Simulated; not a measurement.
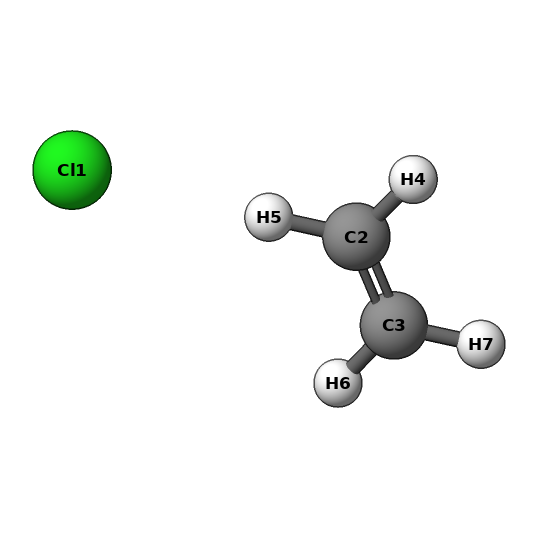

The questions are on Mulliken charges. Charge −1, singlet. The computed structure is the end point of a PBE0-D4/def2-TZVPD optimisation. Level of theory: RKS PBE0-D4/def2-TZVP.

Give the Mulliken charges atom by atom.

| atom | value (e) |
| --- | --- |
| Cl1 | −0.92 |
| C2 | −0.27 |
| C3 | −0.28 |
| H4 | 0.08 |
| H5 | 0.21 |
| H6 | 0.11 |
| H7 | 0.08 |

Mulliken values depend strongly on the basis set and can even reverse the polarity of a bond.

The PBE0-D4/def2-TZVP vibrational analysis behind this (7 atoms in its input) needed 45 s of wall time on 2 threads of Arm Neoverse V1. The host was shared, so the time is rough. The program was a development build.
